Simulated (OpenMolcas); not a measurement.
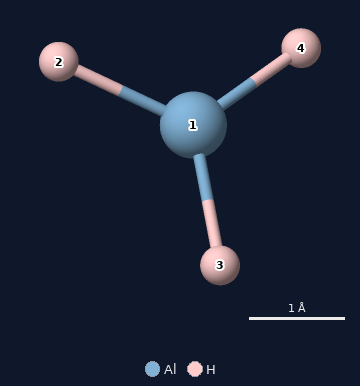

Fig. 1: The structure as given in the input (ball-and-stick view, seen at a tilt; atoms are numbered from 1 in the order of the input). Sticks mark near contacts.

**Single-point calculation of AlH$_{3}$**

- system: AlH$_{3}$, multiplicity 3
- method: NEVPT2/pcseg-0 (OpenMolcas 26.06)

The geometry is that of the parent species in another charge or spin state. The geometry comes from this level: PBE0-D4/def2-TZVP.

Input
```
* AlH3 NEVPT2
>>> EXPORT MOLCAS_PRINT=2
&GATEWAY
BasLib=$CurrDir
Coord
4
bohr
Al     0.02588925    -0.02796795    -0.00963760
H      1.19657458     1.26781726     2.42565245
H     -2.53374479    -1.57225214     0.19861022
H      1.41616076     0.21864131    -2.65298651
Basis=pcseg-0
Group=NoSym
&SEWARD
&RASSCF
FileOrb=$CurrDir/step2.RasOrb
Spin=3
Nactel=6 0 0
Inactive=5
Ras2=7
OrbListing=Nothing
&CASPT2
SC-NEVPT2
Frozen=5
```

Launch command:
```bash
export MOLCAS_MEM=1860
pymolcas step5.inp > step5.log
```

Output
```
--- Start Module: gateway ---

                                              &GATEWAY

                       available to each process: 1.9 GB of memory, 1 thread

 Basis Set     1 Label: AL.PCSEG-0
 Basis set is read from library:.
 basistype.tbl is not found

 Basis Set     2 Label: H.PCSEG-0
 Basis set is read from library:.
 basistype.tbl is not found

++    Symmetry information:
      ---------------------

                    Character Table for C1

                             E
                    a        1  x, y, xy, Rz, z, xz, Ry, yz, Rx, I
--

++    Basis set information:
      ----------------------

      Basis set label: AL.PCSEG-0.........

      Electronic valence basis set:
      ------------------
      Associated Effective Charge  13.000000 au
      Associated Actual Charge     13.000000 au
      Nuclear Model: Point charge

      Shell  nPrim  nBasis  Cartesian Spherical Contaminant
         s       9       4        X
         p       6       3        X

      Basis set label: H.PCSEG-0.........

      Electronic valence basis set:
      ------------------
      Associated Effective Charge   1.000000 au
      Associated Actual Charge      1.000000 au
      Nuclear Model: Point charge

      Shell  nPrim  nBasis  Cartesian Spherical Contaminant
         s       3       2        X
--

++    Molecular structure info:
      -------------------------

                    ************************************************
                    **** Cartesian Coordinates / bohr, angstrom ****
                    ************************************************

     Center  Label                x              y              z                     x              y              z
        1      AL1              0.025889      -0.027968      -0.009638              0.013700      -0.014800      -0.005100
        2      H2               1.196575       1.267817       2.425652              0.633200       0.670900       1.283600
        3      H3              -2.533745      -1.572252       0.198610             -1.340800      -0.832000       0.105100
        4      H4               1.416161       0.218641      -2.652987              0.749400       0.115700      -1.403900

                    ***************************************
                    *    InterNuclear Distances / bohr    *
                    ***************************************

               1 AL1           2 H2            3 H3            4 H4
    1 AL1      0.000000
    2 H2       2.996698        0.000000
    3 H3       2.996649        5.190471        0.000000
    4 H4       2.996826        5.190526        5.190439        0.000000

                    *******************************************
                    *    InterNuclear Distances / angstrom    *
                    *******************************************

               1 AL1           2 H2            3 H3            4 H4
    1 AL1      0.000000
    2 H2       1.585784        0.000000
    3 H3       1.585759        2.746679        0.000000
    4 H4       1.585852        2.746708        2.746662        0.000000

                    **************************************
                    *    Valence Bond Angles / degree    *
                    **************************************
                          Atom centers                 Phi
                      2 H2       1 AL1      3 H3       120.00
                      2 H2       1 AL1      4 H4       120.00
                      3 H3       1 AL1      4 H4       120.00
--

            Nuclear Potential Energy             13.59219081 au

--- Stop Module: gateway /rc=_RC_ALL_IS_WELL_ ---

--- Start Module: seward ---

                                              &SEWARD

                       available to each process: 1.9 GB of memory, 1 thread

               SEWARD will generate:
                  Multipole Moment integrals up to order  2
                  Kinetic Energy integrals
                  Nuclear Attraction integrals (point charge)
                  One-Electron Hamiltonian integrals
                  Velocity integrals
                  Orbital angular momentum around (  0.0259  -0.0280  -0.0096 )
                  Velocity quadrupole around (  0.0259  -0.0280  -0.0096 )
                  Two-Electron Repulsion integrals

                   Integrals are discarded if absolute value <: 1.00E-14
                   Integral cutoff threshold is set to       <: 1.00E-16

            Nuclear Potential Energy             13.59219081 au

      Basis set specifications :
      Symmetry species         a
      Basis functions           19

--- Stop Module: seward /rc=_RC_ALL_IS_WELL_ ---

--- Start Module: rasscf ---

                                              &RASSCF

                       available to each process: 1.9 GB of memory, 1 thread

      Header of the ONEINT file:
      --------------------------

      OrdInt status: non-squared

      Cartesian coordinates in angstrom:
      -----------------------------------------------------
      No.  Label        X            Y            Z
      -----------------------------------------------------
       1   AL1        0.01370000  -0.01480000  -0.00510000
       2   H2         0.63320000   0.67090000   1.28360000
       3   H3        -1.34080000  -0.83200000   0.10510000
       4   H4         0.74940000   0.11570000  -1.40390000
      -----------------------------------------------------
      Nuclear repulsion energy =   13.59219081

++    Wave function specifications:
      -----------------------------

      Number of closed shell electrons          10
      Number of electrons in active shells       6
      Max number of holes in RAS1 space          0
      Max nr of electrons in RAS3 space          0
      Number of inactive orbitals                5
      Number of active orbitals                  7
      Number of secondary orbitals               7
      Spin quantum number                      1.0
      State symmetry                             1
--

++    Orbital specifications:
      -----------------------

      Symmetry species                           1
                                                 a
      Frozen orbitals                            0
      Inactive orbitals                          5
      Active orbitals                            7
      RAS1 orbitals                              0
      RAS2 orbitals                              7
      RAS3 orbitals                              0
      Secondary orbitals                         7
      Deleted orbitals                           0
      Number of basis functions                 19
--

++    CI expansion specifications:
      ----------------------------

      Number of CSFs                           588
      Number of determinants                   735
      Number of root(s) required                 1
      Root chosen for geometry opt.              1
      CI root used                               1

      highest root included in the CI            1
      max. size of the explicit Hamiltonian    200
--

++    Optimization specifications:
      ----------------------------

      RASSCF algorithm: Conventional
      Maximum number of macro iterations       200
      Maximum number of SX iterations          100
      Threshold for RASSCF energy            1.000E-08
      Threshold for max MO rotation          1.000E-01
      Threshold for max BLB element          1.000E-04
      Level shift parameter                  5.000E-01
      Make Quasi-Newton update
--

      The MO-coefficients are taken from the file:
      step2.RasOrb
      Title: RASSCF average (pseudo-natural) orbitals

      Total molecular charge    0.00

      ************************************************************************************************************************
      *                                            Wave function control section                                             *
      ************************************************************************************************************************

                                         RASSCF iterations: Energy and convergence statistics
                                         ----------------------------------------------------

          iter iter root      energy       change     param      element    value   shift minimum  type update hh:mm:ss
 Nr of preliminary CI iterations:   4
        1   1    3    1  -243.15973649    0.00E+00  -1.44E-04    7  16 1 -3.00E-05   0.21   0.00    SX    NO    0:00:00
        2   1    3    1  -243.15973650   -3.27E-09  -5.70E-05    7  16 1 -9.03E-06   0.21   0.00    SX    NO    0:00:00
        3   1    3    1  -243.15973650   -4.41E-10   2.38E-05    7  16 1 -2.91E-06   0.21   0.00    SX    NO    0:00:00
        4   4    3    1  -243.15973666   -1.65E-07* -7.74E-05    7  16 1  1.65E-05   0.21   0.00    SX    NO    0:00:00
        5   1    3    1  -243.15973666   -1.43E-09  -4.95E-05    7  16 1  5.06E-06   0.21   1.50    QN   YES    0:00:00
      Convergence after  5 iterations
        6   1    3    1  -243.15973666   -2.09E-10  -4.95E-05    3  13 1  5.46E-07   0.21   1.50    QN   YES    0:00:00

      ************************************************************************************************************************
                                                      Wave function printout:
                       occupation of active orbitals, and spin coupling of open shells (u,d: Spin up or down)
      ************************************************************************************************************************

      Note: transformation to natural orbitals
      has been made, which may change the order of the CSFs.

      printout of CI-coefficients larger than  0.05 for root  1
      energy=    -243.159737
      conf/sym  1111111     Coeff  Weight
             1  22uu000  -0.96299 0.92734
            22  u2duu00  -0.05856 0.00343
            24  u2du00u  -0.07893 0.00623
            25  202uu00   0.10868 0.01181
            29  ud2u0u0  -0.06190 0.00383
            37  u2udu00  -0.09463 0.00895
           184  20uu200   0.09298 0.00865
           187  20uu020   0.05188 0.00269
           194  uduudu0  -0.05247 0.00275
           195  uduuud0  -0.07794 0.00607

      Natural orbitals and occupation numbers for root  1
      sym 1:   1.954048   1.927303   1.015040   1.000000   0.061192   0.028066   0.014351

      ************************************************************************************************************************
      *                                                    Final results                                                     *
      ************************************************************************************************************************

++    Final optimization conditions:
      ------------------------------

      Average CI energy                            -243.15973666
      RASSCF energy for state  1                   -243.15973666
      Super-CI energy                                -0.00000000
      RASSCF energy change                            0.00000000
      Max change in MO coefficients              -1.207E-04
      Max non-diagonal density matrix element    -4.950E-05
      Maximum BLB matrix element                  5.456E-07
      (orbital pair   3,  13 in symmetry   1)
      Norm of electronic gradient            1.618E-06
--

      Final state energy(ies):
      ------------------------

::    RASSCF root number  1 Total energy:   -243.15973666
      Von Neumann Entropy (Root   1) =  1.37222

      Mulliken population analysis for root number:  1
      -----------------------------------------------

++    Molecular charges:
      ------------------

      Mulliken charges per centre
      ---------------------------

                AL1     H2      H3      H4
      Total   12.7830  1.1316  1.1316  0.9538

      N-E      0.2170 -0.1316 -0.1316  0.0462

      Total electronic charge=   16.000000

      Total            charge=   -0.000000
--

      Expectation values of various properties for root number:  1
      -----------------------------------------------------------

++    Molecular properties:
      ---------------------

      Charge (e):
                      =   -0.0000
      Dipole Moment (debye):
      Origin of the operator (angstrom)=    0.0137   -0.0148   -0.0051
                   X=  8.2884E-01               Y=  1.4493E-01               Z= -1.5735E+00           Total=  1.7843E+00
      Quadrupole Moment (debye*angstrom):
      Origin of the operator (angstrom)=    0.0137   -0.0148   -0.0051
                  XX= -1.8627E+01              XY=  4.5443E-01              XZ= -2.2070E+00              YY= -1.9972E+01
                  YZ= -2.8565E-01              ZZ= -1.5538E+01
      In traceless form (debye*angstrom)
                  XX= -8.7221E-01              XY=  6.8165E-01              XZ= -3.3104E+00              YY= -2.8890E+00
                  YZ= -4.2847E-01              ZZ=  3.7613E+00
--

      Mulliken spin population analysis for root number:  1
      ---------------------------------------------------

++    Molecular charges:
      ------------------

      Mulliken spin population per centre
      ---------------------------

                AL1     H2      H3      H4
      Total    1.1487  0.0717  0.0717  0.7079

      Total electronic spin=    2.000000
--

      Average orbitals are written to the RASORB file
      Natural orbitals for root   1 are written to the RASORB.1 file
      Spin density orbitals for root   1 are written to the SPDORB.1 file

--- Stop Module: rasscf /rc=_RC_ALL_IS_WELL_ ---

--- Start Module: caspt2 ---

                                              &CASPT2

                       available to each process: 1.9 GB of memory, 1 thread

 ###############################################################################
 ###    WARNING: User changed nr of frozen orbitals.                         ###
 ###############################################################################

++    Wave function specifications:
      -----------------------------

      Number of closed shell electrons           0
      Number of electrons in active shells       6
      Max number of holes in RAS1 space          0
      Max number of electrons in RAS3 space      0
      Number of inactive orbitals                0
      Number of active orbitals                  7
      Number of secondary orbitals               7
      Spin quantum number                      1.0
      State symmetry                             1
      Number of CSFs                           588
      Number of CASSCF root(s) available         1
      NEVPT2 state passed to geometry opt.       1
      A file JOBMIX will be created
      This is a CASSCF or RASSCF reference function
--

++    Orbital specifications:
      -----------------------

      Symmetry species                           1
                                                 a
      Frozen orbitals                            5
      Inactive orbitals                          0
      Active orbitals                            7
      Secondary orbitals                         7
      Deleted orbitals                           0
      Number of basis functions                 19
--

++    NEVPT2 specifications:
      ----------------------

      Type of calculation                        SS-NEVPT2
      Internal contraction for energies          partially and strongly contracted
                                                 (PC-NEVPT2 and SC-NEVPT2)
      Denominator threshold for SC-NEVPT2        1.00E-09
      Fock operator                              state-specific
      0th-order Hamiltonian                      DYALL
      IPEA shift                                 0.00
      Real shift                                 0.00
      Imaginary shift                            0.00
      The input orbitals will be transformed to quasi-canonical
--

--------------------------------------------------------------------------------
 Estimated memory requirements:
  POLY3 :                   303210
  RHS:                      314190
  SIGMA :                   259604
  PRPCTL:                        0
 Available workspace:    232482369

++ NEVPT2 computation for group   1

********************************************************************************
 Multi-State initialization phase begins for group   1
--------------------------------------------------------------------------------
********************************************************************************
 Compute H0 matrices for state    1
--------------------------------------------------------------------------------
--------------------------------------------------------------------------------
 H0 matrices have been computed.

********************************************************************************
  NEVPT2 EQUATION SOLUTION
--------------------------------------------------------------------------------

  Total nr of NEVPT2 parameters:
   Before reduction:        3626
   After  reduction:        3577

 Variance of |WF0>:       0.0225228221
-----------------------------------------------------------------------------------------------------------------------------

  FINAL PC-NEVPT2 RESULT:

      Reference energy:        -243.1597366621
      E2 (Non-variational):      -0.0107258865
      E2 (Variational):          -0.0107258865
      Total energy:            -243.1704625486
      Residual norm:              0.0000000000
      Reference weight:           0.99446

      Contributions to the PC-NEVPT2 correlation energy
      Active & Virtual Only:         -0.0107258865
      One Inactive Excited:           0.0000000000
      Two Inactive Excited:           0.0000000000

  FINAL SC-NEVPT2 RESULT:

      Reference energy:        -243.1597366621
      E2 (Non-variational):      -0.0105485419
      E2 (Variational):          -0.0105485419
      Total energy:            -243.1702852039
      Residual norm:              0.0000000000
      Reference weight:           0.99480

      Contributions to the SC-NEVPT2 correlation energy
      Active & Virtual only:         -0.0105485419
      One Inactive Excited:           0.0000000000
      Two Inactive Excited:           0.0000000000

   (Skip denominator check etc. with SC-NEVPT2 wavefunction)

   (Skipping property calculation,
    use PROP keyword to activate)
--

  Total SC-NEVPT2 energies:
::    SC-NEVPT2 Root  1     Total energy:   -243.17028520

  A NEW JOBIPH FILE NAMED 'JOBMIX' IS PREPARED.
********************************************************************************
--- Stop Module: caspt2 /rc=_RC_ALL_IS_WELL_ ---

.##################.
.# Happy landing! #.
.##################.

    Timing: Wall=2.07 User=1.67 System=0.38
```

Summary

| quantity | value |
| --- | --- |
| outcome | converged |
| total energy | −243.170285 hartree |
| basis functions | 19 |
| hardware | 1 thread of Intel Xeon @ 2.90GHz (Ice Lake), 32 GiB of memory available, shared host |
| wall time | 2.3 s |
| peak memory | 0.37 GiB |
